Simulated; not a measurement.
# Scatterers in a linear Si chain, part 4 of 4

Aim: how strongly do single defects scatter electrons in this chain?

DFT PBE, plane waves, PAW; relaxation of a chain's period (the session's first sound run).

So far. Step 5 (The open system): The conductance is 0.508 G₀, with 3 channels a spin open in the lead. The lead's Hamiltonian steps by 28.8 meV, which the program calls too much for a lead. Step 6 (Conductance and thermopower from T(E)): The thermopower is -1.69 μV/K. The Lorenz ratio is 1.01, where the Wiedemann-Franz law gives 1. Moving the level by up to 0.1 eV either way gives -7.1 to -1.2 μV/K.

### 7. Relaxing the junction, 16 atoms

This step: DFT PBE, plane waves, PAW; relaxation of a junction in a chain, ends held.

System of this step: linear Si chain, O placed at the side, top site. The cell holds 16 atoms: 15 Si and 1 O. Its edges and angles: a = 7.500 Å, b = 7.500 Å, c = 33.365 Å, α = 90.0°, β = 90.0°, γ = 90.0°. Regions: held atoms, 7 atoms (7 Si); free atoms, 9 atoms (8 Si and 1 O). Vacuum lies along a and b. The structure's axis is c.

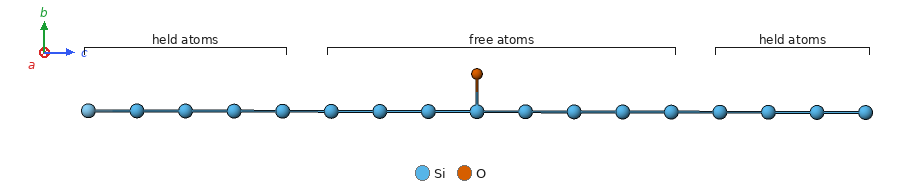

The cell of this step (silicon blue, oxygen orange). Some periodic images of atoms are drawn too.

9 atoms at the defect are free to relax, while 7 stay where the perfect chain has them, so that the ends still repeat as a lead.

Contents of input.yaml:

```yaml
crystal:
  lattice:
    - [7.5, 0.0, 0.0]
    - [0.0, 7.5, 0.0]
    - [0.0, 0.0, 33.3653665501]
  atoms:
    - { symbol: Si, position: [0.5, 0.5, 0.0] }
    - { symbol: Si, position: [0.5, 0.5, 0.066666667] }
    - { symbol: Si, position: [0.5, 0.5, 0.133333333] }
    - { symbol: Si, position: [0.5, 0.5, 0.2] }
    - { symbol: Si, position: [0.5, 0.5, 0.266666667] }
    - { symbol: Si, position: [0.5, 0.5, 0.333333333] }
    - { symbol: Si, position: [0.5, 0.5, 0.4] }
    - { symbol: Si, position: [0.5, 0.5, 0.466666667] }
    - { symbol: Si, position: [0.5, 0.5, 0.533333333] }
    - { symbol: Si, position: [0.5, 0.5, 0.6] }
    - { symbol: Si, position: [0.5, 0.5, 0.666666667] }
    - { symbol: Si, position: [0.5, 0.5, 0.733333333] }
    - { symbol: Si, position: [0.5, 0.5, 0.8] }
    - { symbol: Si, position: [0.5, 0.5, 0.866666667] }
    - { symbol: Si, position: [0.5, 0.5, 0.933333333] }
    - { symbol: O, position: [0.5, 0.72892, 0.466666667], spin: 0.3 }
magnetization:
  spin_polarized: true
kpoints:
  mp_grid: { grid: [1, 1, 2] }
scf:
  occupations: { method: fermi_dirac, width: 0.05 }
hamiltonian:
  xc: pbe
relax:
  constraints: [{ sites: [0, 1, 2, 3, 12, 13, 14] }]
  f_tol: 0.03
  max_steps: 40
```

Command:

```sh
dft run input.yaml --threads 4 --pin off --max-ram 8192MiB --backend cpu --events-out ev --progress --plain --runs-dir out
```

Numbers of over 12 decimals in the logs are rounded to 6 here.

Log:

```text
Warning: crystal.symmetry: narrowed to the stabiliser of the relax constraints — unitary ops 4 → 2; lowered at sites 3, 11 (the operations that carried what is held of a site onto what its image site leaves free; the constrained walk keeps no symmetry that its constraints do not admit)
Engine: dft, x86_64-unknown-linux-gnu
Pseudopotentials: kind: paw
Pseudopotential: Si, paw, valence charge 4, recommended cutoff 420 eV (normal), Si.paw
Pseudopotential: O, paw, valence charge 6, recommended cutoff 420 eV (normal), O.paw
Functional definition: PBE
  parameter kappa = 0.804
  parameter beta = 0.066725
  exchange = pbe_x(kappa = kappa, mu = beta*pi^2/3)
  correlation = pbe_c(beta = beta)
Crystal: 16 atoms, lattice volume = 1876.802 Å³
Basis set: ecut = 420 eV, 36719 PW (Γ), exchange–correlation on 108×108×450 points (8 copies of the dense FFT grid, shifted against one another)
Bands: 50, of which v1, the nominal top of the filled ones, is band 33 counted from 1 (32 counted from 0)
Symmetry: 2 space group operations
k-points: 2
Non-local potential: Si, projectors of the file, l = 0: 2, l = 1: 2, l = 2: 2
Non-local potential: O, projectors of the file, l = 0: 2, l = 1: 2, l = 2: 1
PAW form: soft (Blöchl's): semilocal exchange-correlation on the pseudo side does not see the compensation charge
PAW one-centre angular grid: Si, 110 points (default); XC on 64 Gauss nodes
PAW one-centre angular grid: O, 110 points (default); XC on 64 Gauss nodes
Initial density: superposition of atomic densities (neutral atoms: chi_scale 0, normalization atom)
Starting moments: Σ|m| = 0.3 μB on 1 of 16 sites
Initial wavefunctions: pseudopotential atomic-orbital guess
Functional: x = pbe(κ = 0.804, μ = 0.219515), c = pbe(β = 0.066725)
SCF iter   1: F=—  HF=-10077.890544 eV  |F-HF|=—  |Δ(HF+E_count)|=         —  Δρ=1.37e-2 (↑1.07e-2 ↓1.37e-2)  dr2=1.74e1  dr2_m=5.82e-2  M=0.044 μB ∫|m|=0.096 μB  β_m=0.30  ethr=3.10e-3  ⟨swp⟩=8.5  Hψ=1086  notcnv=0  defer=2
preconditioner: auto → LDOS  [metal: Δε(μ)=0.024 eV  Ē_g=5.991 eV  σ=0.050 eV  W_gap=0.12  n_scr=112 (ndim 8)  ℏωp=6.9 eV  f_vac=0.517  D(μ)=17.47/eV (n_scr^D=76)]
spin=Collinear: LDOS preconditioning applied to the charge; magnetization (m = ρ↑ − ρ↓) channel mixes plain (no charge-response kernel on spin).
SCF iter   2: F=—  HF=-10075.463388 eV  |F-HF|=—  |Δ(HF+E_count)|=    2.43e0  Δρ=9.28e-3 (↑7.26e-3 ↓9.28e-3)  dr2=8.68e0  dr2_m=2.62e-2  M=0.056 μB ∫|m|=0.101 μB  β_m=0.30  ethr=3.10e-3  ⟨swp⟩=2.8  Hψ=429  notcnv=0  defer=10
SCF iter   3: F=—  HF=-10073.451129 eV  |F-HF|=—  |Δ(HF+E_count)|=    2.01e0  Δρ=4.26e-3 (↑4.26e-3 ↓3.44e-3)  dr2=2.53e0  dr2_m=4.86e-3  M=0.119 μB ∫|m|=0.183 μB  β_m=0.30  ethr=3.10e-3  ⟨swp⟩=3.0  Hψ=506  notcnv=0  defer=12
[...]
Absolute magnetization: 0.0002 μB (∫|ρ↑−ρ↓|, with the PAW one-centre terms)
Spin contamination: 0.0000 ħ² per cell (⟨S²⟩ above its minimum at these occupations)
Per-site moments (μB) at R_I (Å): [(-6.811474506175214e-6, 0.917548), (7.76216343483911e-6, 0.917548), (-1.1900494397926071e-5, 0.917548), (1.9994588457983694e-6, 0.917548), (-9.654779834714486e-7, 0.946769), (-1.3253014135442356e-6, 0.947559), (1.2754039201746564e-6, 0.946769), (6.891735143831085e-8, 0.631855), (9.84482746421447e-7, 0.915911), (7.988586012520219e-8, 0.962575), (2.3635563990958185e-7, 0.915911), (2.7590596355457562e-6, 0.972889), (-3.213816275846672e-7, 0.917548), (2.8134074384298147e-6, 0.917548), (4.686319460914443e-6, 0.917548), (-7.097506362070955e-7, 0.631855)]
Free energy (F): -10081.583646 eV
Harris-Foulkes:  -10081.583646 eV  (|F-HF|=1.54e-9)
Internal energy: -10081.507114 eV  (E = F + TS)
E sigma→0 (E₀):  -10081.545380 eV
Entropy (-TS):   -0.076533 eV (-4.783 meV/atom)
Fermi energy:    -3.161866 eV
--- Per-component energies (eV) ---
  E_band       = -502.005025
  E_kinetic    = 728.367138
  E_local      = -4270.641322  (includes V_loc(G=0)·N_el)
  E_nonlocal   = 445.554806
  E_hartree    = 1706.458003
  E_xc         = -873.389872
  E_vxc        = -754.377214  (∫ρ·V_xc dr)
  E_paw        = -7840.643044  (= ΣΔE_a)
  E_vpaw       = -63.826828  (= ΣTr[D̂ρ^β])
  E_aug_tail   = 0.002500  (compensation charges beyond the density's cutoff)
  E_ewald      = 22.784676
  E_smearing   = -0.076533  (= −TS)
  E_closure    = -0.000000  (closes the sum)
  Σ components = -10081.583646   (vs F -10081.583646, Δ=0.00e0)
--- Forces (eV/Å), atoms counted from 1 ---
  atom   1  Si     0.00000000    -0.06936356    -0.57756232
  atom   2  Si     0.00000000     0.04479375     1.15813740
  atom   3  Si     0.00000000     0.04441857    -0.35455520
  atom   4  Si     0.00000000     0.01382797    -0.05901847
  atom   5  Si     0.00000000    -0.02756695     0.01408640
  atom   6  Si     0.00000000     0.00941429     0.01382054
  atom   7  Si     0.00000000    -0.01869203     0.01921224
  atom   8  Si     0.00000000     0.00760222     0.01017558
[...]
atom  13  Si     0.00000000    -0.50495199    -1.10426870
  atom  14  Si     0.00000000     0.65384450    -1.18892635
  atom  15  Si     0.00000000    -0.04785877     0.80485971
  atom  16  O      0.00000000    -0.01396920    -0.05588857
  max |Σ_I F_I| component: 2.46e-5 eV/Å
--- Band table (eV) ---
  k-point 0 ↑: bands = [... 29 lower, -3.8446, -3.5851, -3.3760, -3.2702, -3.0606, -2.5068, -2.4008, -2.2134, ... 13 higher]
  k-point 1 ↑: bands = [... 29 lower, -3.8446, -3.5851, -3.3761, -3.2702, -3.0606, -2.5067, -2.4008, -2.2130, ... 13 higher]
  k-point 0 ↓: bands = [... 29 lower, -3.8446, -3.5851, -3.3760, -3.2702, -3.0606, -2.5068, -2.4008, -2.2134, ... 13 higher]
  k-point 1 ↓: bands = [... 29 lower, -3.8446, -3.5851, -3.3761, -3.2702, -3.0606, -2.5067, -2.4008, -2.2130, ... 13 higher]
End of that report.
Error: geometry relaxation did not converge after 40 steps: max|allowed force component| = 5.37e-1 eV/Å (threshold 3.0e-2). Raise `relax.max_steps` over both its present limit and 40, loosen `relax.f_tol`, or start from a geometry closer to equilibrium. Where this run's directory can be resumed (`checkpoint.write`), a resume goes on for up to `relax.max_steps` more
[key lines of the parts left out:]
The SCF converged. Along the directions that its mixing steps explored, a Ritz value of the dielectric operator 1 − χ₀K read negative at each of the l
Magnetization: 0.0000 μB (33.0000 up, 33.0000 down)
```

The job ended after 16 min (4 threads of Intel Xeon Platinum 8375C at 2.90GHz (Ice Lake), shared host; peak memory 2.8 GiB).

The run stopped without converging, so none of its numbers is a property of the system.

The program's message: “Error: geometry relaxation did not converge after 40 steps: max|allowed force component| = 5.37e-1 eV/Å (threshold 3.0e-2). Raise `relax.max_steps` over both its present limit and 40, loosen `relax.f_ …”

### 8. Outcome

```json
{"conductance of the perfect wire": "3.00 G₀", "conductance, one Si replaced by Ba": "0.508 G₀", "thermopower, one Si replaced by Ba": "-1.69 μV/K"}
```

Summed over the computed window, 31 % of the lead's open channels pass the defect; the conductance at 300 K is 0.508 G₀. With one Si replaced by Ba, 17 % of the conductance of that run's own lead (3.00 G₀) is left, so it blocks most of the current. Transport is coherent and elastic here: the atoms are frozen, so scattering by vibrations plays no part. The free region is short: held atoms still bear up to 0.5 eV/Å after a relaxation, and in that cell it isn't centred on the defect. Spin-orbit coupling is left out, which matters for the bands of heavy atoms. In 1 run the program finds the step of the lead's Hamiltonian too large, so longer leads may change the transmission. The lead's cell of one atom keeps the chain straight and evenly spaced; a zigzag or dimerised form may lie lower.

[Logs are printed without paths, hosts, clocks, repeated set-up lines and the standing remarks that a program may print on its own settings, such as how far it seeks lower states.]

[Hosts, paths, dates, database ids (printed as entryN), source tags and the programs' standing remarks are cut or masked in the printed files.]
